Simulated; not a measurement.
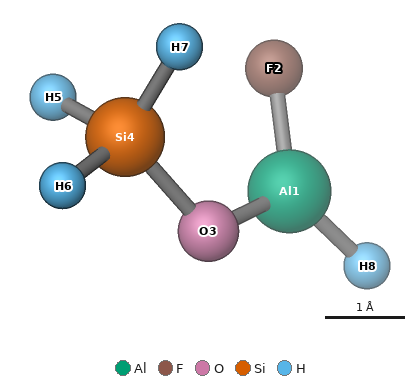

**Figure 1.** The starting structure (ball-and-stick view, seen at a tilt; atoms are numbered from 1 in the order of the input). Sticks mark near contacts. Bond lengths as drawn: Al–F 1.63 Å, Al–H 1.50 Å, Al–O 1.69 Å, H–Si 1.45 to 1.46 Å and O–Si 1.70 Å.

Molecular dynamics of AlSiH$_{4}$OF (part 1 of 4)

AlSiH$_{4}$OF, computed with RKS LDA/STO-3G.

It belongs to a series of runs on one base structure; here: dynamics from the start. Figures and captions count atoms from 1; the log counts them from 0 in places.

### Output
```
Engine: dft, aarch64-unknown-linux-gnu
Functional definition: SPW92
  exchange = slater_x
  correlation = pw_c
432 factors; integrals over basis functions are off by at most 1.2e-5 eV
mean field evaluation 1: about -18967.1947 eV, gradient 3.6e1 eV
mean field evaluation 2: about -18949.4804 eV, gradient 9.1e1 eV
mean field evaluation 4: about -18971.3260 eV, gradient 7.9e0 eV
mean field evaluation 8: about -18971.4943 eV, gradient 3.4e-1 eV
mean field -18971.49472216 eV, -697.1895716983 hartree, gradient 2.7e-5 eV, S^2 0.000000; 0 other end points of the search recorded, 0 dependent functions left out
the calculation of the forces begins
reference -18971.49474057 eV, -697.1895723749 hartree; 24, 24 occupied and 8, 8 virtual orbitals, 432 factors
md step     0: t =     0.00 fs  T =   500.0 K (target 500.0 K)  F+E_penalty+E_count = -18971.49472216 eV  E_kin = 0.387780 eV  conserved = -18971.10694216 eV  (23 SCF iters)
these checks for a lower state are left out or cut short: starts, cluster_reference, orbital_swaps, neighbouring_geometries, increment
432 factors; integrals over basis functions are off by at most 1.2e-5 eV
mean field evaluation 16: about -18971.5364 eV, gradient 2.7e-1 eV
mean field -18971.49305220 eV, -697.1895103285 hartree, gradient 1.4e-5 eV, S^2 0.000000; 0 other end points of the search recorded, 0 dependent functions left out
the calculation of the forces begins
reference -18971.49307059 eV, -697.1895110042 hartree; 24, 24 occupied and 8, 8 virtual orbitals, 432 factors
md step     1: t =     0.25 fs  T =   497.9 K (target 500.0 K)  F+E_penalty+E_count = -18971.49305220 eV  E_kin = 0.386113 eV  conserved = -18971.10693913 eV  (21 SCF iters)
[... from here on the SCF iterations and repeated set-up lines of each step are left out, up to the last step ...]
md step     2: t =     0.50 fs  T =   491.5 K (target 500.0 K)  F+E_penalty+E_count = -18971.48811380 eV  E_kin = 0.381188 eV  conserved = -18971.10692582 eV  (21 SCF iters)
md step     3: t =     0.75 fs  T =   481.2 K (target 500.0 K)  F+E_penalty+E_count = -18971.48012537 eV  E_kin = 0.373223 eV  conserved = -18971.10690265 eV  (21 SCF iters)
md step     4: t =     1.00 fs  T =   467.5 K (target 500.0 K)  F+E_penalty+E_count = -18971.46946053 eV  E_kin = 0.362592 eV  conserved = -18971.10687050 eV  (21 SCF iters)
md step     5: t =     1.25 fs  T =   451.0 K (target 500.0 K)  F+E_penalty+E_count = -18971.45663216 eV  E_kin = 0.349805 eV  conserved = -18971.10683131 eV  (21 SCF iters)
md step     6: t =     1.50 fs  T =   432.6 K (target 500.0 K)  F+E_penalty+E_count = -18971.44226450 eV  E_kin = 0.335484 eV  conserved = -18971.10678787 eV  (21 SCF iters)
md step     7: t =     1.75 fs  T =   413.0 K (target 500.0 K)  F+E_penalty+E_count = -18971.42705331 eV  E_kin = 0.320325 eV  conserved = -18971.10674220 eV  (21 SCF iters)
md step     8: t =     2.00 fs  T =   393.3 K (target 500.0 K)  F+E_penalty+E_count = -18971.41172231 eV  E_kin = 0.305046 eV  conserved = -18971.10669798 eV  (21 SCF iters)
md step     9: t =     2.25 fs  T =   374.4 K (target 500.0 K)  F+E_penalty+E_count = -18971.39697090 eV  E_kin = 0.290346 eV  conserved = -18971.10665859 eV  (21 SCF iters)
md step    10: t =     2.50 fs  T =   357.0 K (target 500.0 K)  F+E_penalty+E_count = -18971.38342332 eV  E_kin = 0.276844 eV  conserved = -18971.10662673 eV  (21 SCF iters)
md step    11: t =     2.75 fs  T =   341.7 K (target 500.0 K)  F+E_penalty+E_count = -18971.37158365 eV  E_kin = 0.265044 eV  conserved = -18971.10660483 eV  (21 SCF iters)
md step    12: t =     3.00 fs  T =   329.2 K (target 500.0 K)  F+E_penalty+E_count = -18971.36179894 eV  E_kin = 0.255290 eV  conserved = -18971.10659438 eV  (21 SCF iters)
md step    13: t =     3.25 fs  T =   319.4 K (target 500.0 K)  F+E_penalty+E_count = -18971.35423635 eV  E_kin = 0.247751 eV  conserved = -18971.10659583 eV  (21 SCF iters)
md step    14: t =     3.50 fs  T =   312.6 K (target 500.0 K)  F+E_penalty+E_count = -18971.34887583 eV  E_kin = 0.242406 eV  conserved = -18971.10660858 eV  (21 SCF iters)
md step    15: t =     3.75 fs  T =   308.2 K (target 500.0 K)  F+E_penalty+E_count = -18971.34551917 eV  E_kin = 0.239059 eV  conserved = -18971.10663106 eV  (21 SCF iters)
md step    16: t =     4.00 fs  T =   306.0 K (target 500.0 K)  F+E_penalty+E_count = -18971.34381403 eV  E_kin = 0.237360 eV  conserved = -18971.10666093 eV  (21 SCF iters)
md step    17: t =     4.25 fs  T =   305.4 K (target 500.0 K)  F+E_penalty+E_count = -18971.34329032 eV  E_kin = 0.236843 eV  conserved = -18971.10669536 eV  (21 SCF iters)
md step    18: t =     4.50 fs  T =   305.5 K (target 500.0 K)  F+E_penalty+E_count = -18971.34340442 eV  E_kin = 0.236967 eV  conserved = -18971.10673120 eV  (21 SCF iters)
md step    19: t =     4.75 fs  T =   305.8 K (target 500.0 K)  F+E_penalty+E_count = -18971.34358740 eV  E_kin = 0.237166 eV  conserved = -18971.10676549 eV  (21 SCF iters)
md step    20: t =     5.00 fs  T =   305.4 K (target 500.0 K)  F+E_penalty+E_count = -18971.34329163 eV  E_kin = 0.236894 eV  conserved = -18971.10679561 eV  (21 SCF iters)
md step    21: t =     5.25 fs  T =   303.9 K (target 500.0 K)  F+E_penalty+E_count = -18971.34203250 eV  E_kin = 0.235671 eV  conserved = -18971.10681945 eV  (24 SCF iters)
md step    22: t =     5.50 fs  T =   300.6 K (target 500.0 K)  F+E_penalty+E_count = -18971.33942219 eV  E_kin = 0.233108 eV  conserved = -18971.10683571 eV  (21 SCF iters)
md step    23: t =     5.75 fs  T =   295.2 K (target 500.0 K)  F+E_penalty+E_count = -18971.33519255 eV  E_kin = 0.228938 eV  conserved = -18971.10684329 eV  (21 SCF iters)
md step    24: t =     6.00 fs  T =   287.6 K (target 500.0 K)  F+E_penalty+E_count = -18971.32920920 eV  E_kin = 0.223026 eV  conserved = -18971.10684226 eV  (21 SCF iters)
md step    25: t =     6.25 fs  T =   277.7 K (target 500.0 K)  F+E_penalty+E_count = -18971.32147340 eV  E_kin = 0.215372 eV  conserved = -18971.10683301 eV  (21 SCF iters)
md step    26: t =     6.50 fs  T =   265.8 K (target 500.0 K)  F+E_penalty+E_count = -18971.31211619 eV  E_kin = 0.206106 eV  conserved = -18971.10681658 eV  (21 SCF iters)
md step    27: t =     6.75 fs  T =   252.0 K (target 500.0 K)  F+E_penalty+E_count = -18971.30138422 eV  E_kin = 0.195473 eV  conserved = -18971.10679418 eV  (21 SCF iters)
md step    28: t =     7.00 fs  T =   237.0 K (target 500.0 K)  F+E_penalty+E_count = -18971.28962067 eV  E_kin = 0.183812 eV  conserved = -18971.10676729 eV  (21 SCF iters)
md step    29: t =     7.25 fs  T =   221.2 K (target 500.0 K)  F+E_penalty+E_count = -18971.27724221 eV  E_kin = 0.171540 eV  conserved = -18971.10673748 eV  (21 SCF iters)
md step    30: t =     7.50 fs  T =   205.2 K (target 500.0 K)  F+E_penalty+E_count = -18971.26471418 eV  E_kin = 0.159119 eV  conserved = -18971.10670634 eV  (21 SCF iters)
md step    31: t =     7.75 fs  T =   189.6 K (target 500.0 K)  F+E_penalty+E_count = -18971.25252535 eV  E_kin = 0.147036 eV  conserved = -18971.10667537 eV  (21 SCF iters)
md step    32: t =     8.00 fs  T =   175.1 K (target 500.0 K)  F+E_penalty+E_count = -18971.24116333 eV  E_kin = 0.135777 eV  conserved = -18971.10664566 eV  (21 SCF iters)
md step    33: t =     8.25 fs  T =   162.2 K (target 500.0 K)  F+E_penalty+E_count = -18971.23109362 eV  E_kin = 0.125806 eV  conserved = -18971.10661959 eV  (21 SCF iters)
md step    34: t =     8.50 fs  T =   151.6 K (target 500.0 K)  F+E_penalty+E_count = -18971.22273568 eV  E_kin = 0.117542 eV  conserved = -18971.10659711 eV  (21 SCF iters)
md step    35: t =     8.75 fs  T =   143.6 K (target 500.0 K)  F+E_penalty+E_count = -18971.21644919 eV  E_kin = 0.111344 eV  conserved = -18971.10657933 eV  (21 SCF iters)
md step    36: t =     9.00 fs  T =   138.6 K (target 500.0 K)  F+E_penalty+E_count = -18971.21251774 eV  E_kin = 0.107498 eV  conserved = -18971.10656664 eV  (21 SCF iters)
md step    37: t =     9.25 fs  T =   136.9 K (target 500.0 K)  F+E_penalty+E_count = -18971.21113923 eV  E_kin = 0.106200 eV  conserved = -18971.10656027 eV  (21 SCF iters)
md step    38: t =     9.50 fs  T =   138.7 K (target 500.0 K)  F+E_penalty+E_count = -18971.21241574 eV  E_kin = 0.107555 eV  conserved = -18971.10656012 eV  (21 SCF iters)
md step    39: t =     9.75 fs  T =   143.9 K (target 500.0 K)  F+E_penalty+E_count = -18971.21635078 eV  E_kin = 0.111568 eV  conserved = -18971.10656665 eV  (21 SCF iters)
md step    40: t =    10.00 fs  T =   152.3 K (target 500.0 K)  F+E_penalty+E_count = -18971.22284604 eV  E_kin = 0.118143 eV  conserved = -18971.10657895 eV  (21 SCF iters)
md step    41: t =    10.25 fs  T =   163.9 K (target 500.0 K)  F+E_penalty+E_count = -18971.23170579 eV  E_kin = 0.127088 eV  conserved = -18971.10659712 eV  (21 SCF iters)
md step    42: t =    10.50 fs  T =   178.1 K (target 500.0 K)  F+E_penalty+E_count = -18971.24264054 eV  E_kin = 0.138115 eV  conserved = -18971.10662061 eV  (21 SCF iters)
md step    43: t =    10.75 fs  T =   194.5 K (target 500.0 K)  F+E_penalty+E_count = -18971.25527648 eV  E_kin = 0.150855 eV  conserved = -18971.10664870 eV  (21 SCF iters)
md step    44: t =    11.00 fs  T =   212.6 K (target 500.0 K)  F+E_penalty+E_count = -18971.26916759 eV  E_kin = 0.164862 eV  conserved = -18971.10668033 eV  (24 SCF iters)
md step    45: t =    11.25 fs  T =   231.6 K (target 500.0 K)  F+E_penalty+E_count = -18971.28381189 eV  E_kin = 0.179640 eV  conserved = -18971.10671454 eV  (21 SCF iters)
md step    46: t =    11.50 fs  T =   251.0 K (target 500.0 K)  F+E_penalty+E_count = -18971.29866965 eV  E_kin = 0.194649 eV  conserved = -18971.10674963 eV  (21 SCF iters)
md step    47: t =    11.75 fs  T =   269.9 K (target 500.0 K)  F+E_penalty+E_count = -18971.31318658 eV  E_kin = 0.209338 eV  conserved = -18971.10678423 eV  (21 SCF iters)
md step    48: t =    12.00 fs  T =   287.7 K (target 500.0 K)  F+E_penalty+E_count = -18971.32681740 eV  E_kin = 0.223164 eV  conserved = -18971.10681625 eV  (21 SCF iters)
md step    49: t =    12.25 fs  T =   303.8 K (target 500.0 K)  F+E_penalty+E_count = -18971.33905412 eV  E_kin = 0.235617 eV  conserved = -18971.10684485 eV  (21 SCF iters)
md step    50: t =    12.50 fs  T =   317.5 K (target 500.0 K)  F+E_penalty+E_count = -18971.34945050 eV  E_kin = 0.246254 eV  conserved = -18971.10686793 eV  (21 SCF iters)
md step    51: t =    12.75 fs  T =   328.4 K (target 500.0 K)  F+E_penalty+E_count = -18971.35764998 eV  E_kin = 0.254716 eV  conserved = -18971.10688396 eV  (21 SCF iters)
md step    52: t =    13.00 fs  T =   336.2 K (target 500.0 K)  F+E_penalty+E_count = -18971.36340898 eV  E_kin = 0.260758 eV  conserved = -18971.10689179 eV  (21 SCF iters)
md step    53: t =    13.25 fs  T =   340.7 K (target 500.0 K)  F+E_penalty+E_count = -18971.36661585 eV  E_kin = 0.264267 eV  conserved = -18971.10689041 eV  (21 SCF iters)
md step    54: t =    13.50 fs  T =   342.0 K (target 500.0 K)  F+E_penalty+E_count = -18971.36730389 eV  E_kin = 0.265275 eV  conserved = -18971.10687959 eV  (21 SCF iters)
md step    55: t =    13.75 fs  T =   340.3 K (target 500.0 K)  F+E_penalty+E_count = -18971.36565522 eV  E_kin = 0.263959 eV  conserved = -18971.10685966 eV  (21 SCF iters)
md step    56: t =    14.00 fs  T =   336.1 K (target 500.0 K)  F+E_penalty+E_count = -18971.36199506 eV  E_kin = 0.260641 eV  conserved = -18971.10683179 eV  (21 SCF iters)
md step    57: t =    14.25 fs  T =   329.8 K (target 500.0 K)  F+E_penalty+E_count = -18971.35677440 eV  E_kin = 0.255769 eV  conserved = -18971.10679736 eV  (21 SCF iters)
md step    58: t =    14.50 fs  T =   322.2 K (target 500.0 K)  F+E_penalty+E_count = -18971.35054347 eV  E_kin = 0.249889 eV  conserved = -18971.10675899 eV  (21 SCF iters)
md step    59: t =    14.75 fs  T =   314.1 K (target 500.0 K)  F+E_penalty+E_count = -18971.34391354 eV  E_kin = 0.243609 eV  conserved = -18971.10671943 eV  (21 SCF iters)
md step    60: t =    15.00 fs  T =   306.3 K (target 500.0 K)  F+E_penalty+E_count = -18971.33751295 eV  E_kin = 0.237553 eV  conserved = -18971.10668175 eV  (21 SCF iters)
md step    61: t =    15.25 fs  T =   299.5 K (target 500.0 K)  F+E_penalty+E_count = -18971.33193896 eV  E_kin = 0.232317 eV  conserved = -18971.10664903 eV  (21 SCF iters)
md step    62: t =    15.50 fs  T =   294.5 K (target 500.0 K)  F+E_penalty+E_count = -18971.32771002 eV  E_kin = 0.228417 eV  conserved = -18971.10662390 eV  (21 SCF iters)
md step    63: t =    15.75 fs  T =   291.7 K (target 501.3 K)  F+E_penalty+E_count = -18971.32522359 eV  E_kin = 0.226251 eV  conserved = -18971.10660837 eV  (21 SCF iters)
md step    64: t =    16.00 fs  T =   291.5 K (target 504.0 K)  F+E_penalty+E_count = -18971.32472364 eV  E_kin = 0.226064 eV  conserved = -18971.10660394 eV  (20 SCF iters)
md step    65: t =    16.25 fs  T =   293.9 K (target 506.6 K)  F+E_penalty+E_count = -18971.32628019 eV  E_kin = 0.227929 eV  conserved = -18971.10661079 eV  (20 SCF iters)
md step    66: t =    16.50 fs  T =   298.8 K (target 509.3 K)  F+E_penalty+E_count = -18971.32978498 eV  E_kin = 0.231741 eV  conserved = -18971.10662820 eV  (20 SCF iters)
md step    67: t =    16.75 fs  T =   305.9 K (target 512.0 K)  F+E_penalty+E_count = -18971.33496211 eV  E_kin = 0.237228 eV  conserved = -18971.10665458 eV  (24 SCF iters)
md step    68: t =    17.00 fs  T =   314.6 K (target 514.6 K)  F+E_penalty+E_count = -18971.34139262 eV  E_kin = 0.243976 eV  conserved = -18971.10668732 eV  (21 SCF iters)
md step    69: t =    17.25 fs  T =   324.2 K (target 517.3 K)  F+E_penalty+E_count = -18971.34855158 eV  E_kin = 0.251464 eV  conserved = -18971.10672415 eV  (21 SCF iters)
md step    70: t =    17.50 fs  T =   334.1 K (target 519.9 K)  F+E_penalty+E_count = -18971.35585003 eV  E_kin = 0.259108 eV  conserved = -18971.10676185 eV  (21 SCF iters)
md step    71: t =    17.75 fs  T =   343.4 K (target 522.6 K)  F+E_penalty+E_count = -18971.36268252 eV  E_kin = 0.266304 eV  conserved = -18971.10679754 eV  (21 SCF iters)
md step    72: t =    18.00 fs  T =   351.3 K (target 525.3 K)  F+E_penalty+E_count = -18971.36847193 eV  E_kin = 0.272477 eV  conserved = -18971.10682871 eV  (21 SCF iters)
md step    73: t =    18.25 fs  T =   357.3 K (target 527.9 K)  F+E_penalty+E_count = -18971.37270957 eV  E_kin = 0.277118 eV  conserved = -18971.10685336 eV  (21 SCF iters)
md step    74: t =    18.50 fs  T =   360.8 K (target 530.6 K)  F+E_penalty+E_count = -18971.37498735 eV  E_kin = 0.279818 eV  conserved = -18971.10687008 eV  (21 SCF iters)
md step    75: t =    18.75 fs  T =   361.4 K (target 533.2 K)  F+E_penalty+E_count = -18971.37502046 eV  E_kin = 0.280290 eV  conserved = -18971.10687817 eV  (21 SCF iters)
md step    76: t =    19.00 fs  T =   358.9 K (target 535.9 K)  F+E_penalty+E_count = -18971.37265981 eV  E_kin = 0.278382 eV  conserved = -18971.10687745 eV  (21 SCF iters)
md step    77: t =    19.25 fs  T =   353.4 K (target 538.6 K)  F+E_penalty+E_count = -18971.36789503 eV  E_kin = 0.274077 eV  conserved = -18971.10686847 eV  (21 SCF iters)
md step    78: t =    19.50 fs  T =   344.9 K (target 541.2 K)  F+E_penalty+E_count = -18971.36084812 eV  E_kin = 0.267495 eV  conserved = -18971.10685207 eV  (21 SCF iters)
md step    79: t =    19.75 fs  T =   333.8 K (target 543.9 K)  F+E_penalty+E_count = -18971.35176051 eV  E_kin = 0.258871 eV  conserved = -18971.10682948 eV  (21 SCF iters)
md step    80: t =    20.00 fs  T =   320.5 K (target 546.5 K)  F+E_penalty+E_count = -18971.34097445 eV  E_kin = 0.248543 eV  conserved = -18971.10680218 eV  (21 SCF iters)
md step    81: t =    20.25 fs  T =   305.5 K (target 549.2 K)  F+E_penalty+E_count = -18971.32891054 eV  E_kin = 0.236928 eV  conserved = -18971.10677152 eV  (21 SCF iters)
md step    82: t =    20.50 fs  T =   289.5 K (target 551.9 K)  F+E_penalty+E_count = -18971.31604388 eV  E_kin = 0.224497 eV  conserved = -18971.10673908 eV  (21 SCF iters)
md step    83: t =    20.75 fs  T =   273.0 K (target 554.5 K)  F+E_penalty+E_count = -18971.30287951 eV  E_kin = 0.211752 eV  conserved = -18971.10670666 eV  (21 SCF iters)
md step    84: t =    21.00 fs  T =   256.8 K (target 557.2 K)  F+E_penalty+E_count = -18971.28992675 eV  E_kin = 0.199201 eV  conserved = -18971.10667472 eV  (21 SCF iters)
md step    85: t =    21.25 fs  T =   241.6 K (target 559.8 K)  F+E_penalty+E_count = -18971.27768019 eV  E_kin = 0.187338 eV  conserved = -18971.10664603 eV  (21 SCF iters)
md step    86: t =    21.50 fs  T =   227.7 K (target 562.5 K)  F+E_penalty+E_count = -18971.26659472 eV  E_kin = 0.176617 eV  conserved = -18971.10662098 eV  (21 SCF iters)
md step    87: t =    21.75 fs  T =   215.9 K (target 565.2 K)  F+E_penalty+E_count = -18971.25707051 eV  E_kin = 0.167440 eV  conserved = -18971.10660031 eV  (21 SCF iters)
md step    88: t =    22.00 fs  T =   206.5 K (target 567.8 K)  F+E_penalty+E_count = -18971.24943779 eV  E_kin = 0.160139 eV  conserved = -18971.10658485 eV  (21 SCF iters)
md step    89: t =    22.25 fs  T =   199.8 K (target 570.5 K)  F+E_penalty+E_count = -18971.24394470 eV  E_kin = 0.154966 eV  conserved = -18971.10657509 eV  (21 SCF iters)
md step    90: t =    22.50 fs  T =   196.1 K (target 573.1 K)  F+E_penalty+E_count = -18971.24074872 eV  E_kin = 0.152081 eV  conserved = -18971.10657133 eV  (24 SCF iters)
md step    91: t =    22.75 fs  T =   195.4 K (target 575.8 K)  F+E_penalty+E_count = -18971.23991124 eV  E_kin = 0.151551 eV  conserved = -18971.10657363 eV  (21 SCF iters)
md step    92: t =    23.00 fs  T =   197.7 K (target 578.5 K)  F+E_penalty+E_count = -18971.24139571 eV  E_kin = 0.153344 eV  conserved = -18971.10658204 eV  (21 SCF iters)
md step    93: t =    23.25 fs  T =   202.9 K (target 581.1 K)  F+E_penalty+E_count = -18971.24506882 eV  E_kin = 0.157331 eV  conserved = -18971.10659657 eV  (21 SCF iters)
md step    94: t =    23.50 fs  T =   210.5 K (target 583.8 K)  F+E_penalty+E_count = -18971.25070399 eV  E_kin = 0.163292 eV  conserved = -18971.10661608 eV  (21 SCF iters)
md step    95: t =    23.75 fs  T =   220.4 K (target 586.4 K)  F+E_penalty+E_count = -18971.25799120 eV  E_kin = 0.170921 eV  conserved = -18971.10664004 eV  (21 SCF iters)
md step    96: t =    24.00 fs  T =   231.9 K (target 589.1 K)  F+E_penalty+E_count = -18971.26654769 eV  E_kin = 0.179840 eV  conserved = -18971.10666762 eV  (21 SCF iters)
md step    97: t =    24.25 fs  T =   244.5 K (target 591.8 K)  F+E_penalty+E_count = -18971.27593323 eV  E_kin = 0.189612 eV  conserved = -18971.10669794 eV  (21 SCF iters)
md step    98: t =    24.50 fs  T =   257.6 K (target 594.4 K)  F+E_penalty+E_count = -18971.28566744 eV  E_kin = 0.199762 eV  conserved = -18971.10672915 eV  (21 SCF iters)
md step    99: t =    24.75 fs  T =   270.5 K (target 597.1 K)  F+E_penalty+E_count = -18971.29525264 eV  E_kin = 0.209792 eV  conserved = -18971.10675996 eV  (21 SCF iters)
md step   100: t =    25.00 fs  T =   282.7 K (target 599.7 K)  F+E_penalty+E_count = -18971.30419695 eV  E_kin = 0.219213 eV  conserved = -18971.10678892 eV  (20 SCF iters)
md step   101: t =    25.25 fs  T =   293.4 K (target 602.4 K)  F+E_penalty+E_count = -18971.31203954 eV  E_kin = 0.227564 eV  conserved = -18971.10681430 eV  (21 SCF iters)
md step   102: t =    25.50 fs  T =   302.3 K (target 605.1 K)  F+E_penalty+E_count = -18971.31837678 eV  E_kin = 0.234440 eV  conserved = -18971.10683423 eV  (21 SCF iters)
md step   103: t =    25.75 fs  T =   308.8 K (target 607.7 K)  F+E_penalty+E_count = -18971.32288846 eV  E_kin = 0.239518 eV  conserved = -18971.10684785 eV  (21 SCF iters)
md step   104: t =    26.00 fs  T =   312.8 K (target 610.4 K)  F+E_penalty+E_count = -18971.32535866 eV  E_kin = 0.242580 eV  conserved = -18971.10685371 eV  (21 SCF iters)
md step   105: t =    26.25 fs  T =   314.0 K (target 613.0 K)  F+E_penalty+E_count = -18971.32569500 eV  E_kin = 0.243529 eV  conserved = -18971.10685104 eV  (21 SCF iters)
md step   106: t =    26.50 fs  T =   312.6 K (target 615.7 K)  F+E_penalty+E_count = -18971.32393997 eV  E_kin = 0.242401 eV  conserved = -18971.10683962 eV  (21 SCF iters)
md step   107: t =    26.75 fs  T =   308.6 K (target 618.4 K)  F+E_penalty+E_count = -18971.32027417 eV  E_kin = 0.239374 eV  conserved = -18971.10681982 eV  (21 SCF iters)
md step   108: t =    27.00 fs  T =   302.7 K (target 621.0 K)  F+E_penalty+E_count = -18971.31500996 eV  E_kin = 0.234752 eV  conserved = -18971.10679271 eV  (21 SCF iters)
md step   109: t =    27.25 fs  T =   295.2 K (target 623.7 K)  F+E_penalty+E_count = -18971.30857449 eV  E_kin = 0.228959 eV  conserved = -18971.10675998 eV  (21 SCF iters)
md step   110: t =    27.50 fs  T =   286.9 K (target 626.3 K)  F+E_penalty+E_count = -18971.30148275 eV  E_kin = 0.222504 eV  conserved = -18971.10672392 eV  (21 SCF iters)
md step   111: t =    27.75 fs  T =   278.4 K (target 629.0 K)  F+E_penalty+E_count = -18971.29430165 eV  E_kin = 0.215949 eV  conserved = -18971.10668722 eV  (21 SCF iters)
md step   112: t =    28.00 fs  T =   270.6 K (target 631.6 K)  F+E_penalty+E_count = -18971.28760766 eV  E_kin = 0.209870 eV  conserved = -18971.10665279 eV  (21 SCF iters)
md step   113: t =    28.25 fs  T =   264.1 K (target 634.3 K)  F+E_penalty+E_count = -18971.28194161 eV  E_kin = 0.204806 eV  conserved = -18971.10662345 eV  (24 SCF iters)
md step   114: t =    28.50 fs  T =   259.4 K (target 637.0 K)  F+E_penalty+E_count = -18971.27776461 eV  E_kin = 0.201218 eV  conserved = -18971.10660169 eV  (21 SCF iters)
md step   115: t =    28.75 fs  T =   257.2 K (target 639.6 K)  F+E_penalty+E_count = -18971.27541930 eV  E_kin = 0.199451 eV  conserved = -18971.10658930 eV  (21 SCF iters)
md step   116: t =    29.00 fs  T =   257.5 K (target 642.3 K)  F+E_penalty+E_count = -18971.27510087 eV  E_kin = 0.199707 eV  conserved = -18971.10658737 eV  (21 SCF iters)
```

The LDA/STO-3G dynamics run behind this (8 atoms in its input) took 4.4 min of wall time on one thread of Arm Neoverse V1, with a peak memory of 0.082 GiB. Launch command: `dft run input.yaml --threads 1 --pin off --max-ram 2048MiB --backend cpu --events-out ev --progress --plain --runs-dir out`. The host was shared, and the program was a development build.
